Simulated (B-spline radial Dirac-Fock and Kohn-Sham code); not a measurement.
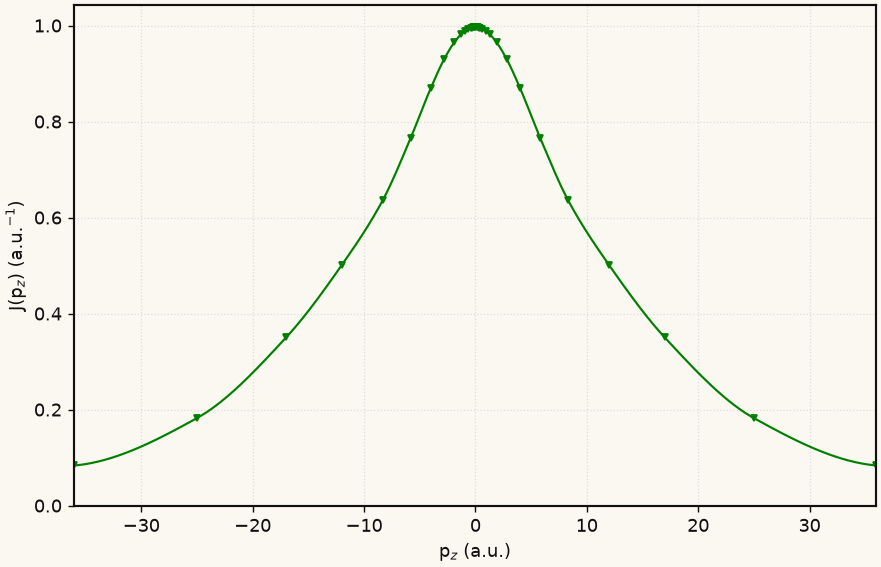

The total Compton profile J(pz). System: Es⁶⁶⁺ ([Ar] 3d10 4s2 4p3). The calculation used the impulse approximation on the Dirac–Fock momentum density (average of configuration) (a B-spline radial atomic code).

Question: What is the half width at half maximum?

Answer: About 12 a.u.

Question: What is the area under the whole profile, from −∞ to ∞?

Answer: 33, the number of electrons.

Question: What is the peak value?

Answer: J(0) = 0.996 a.u.⁻¹.
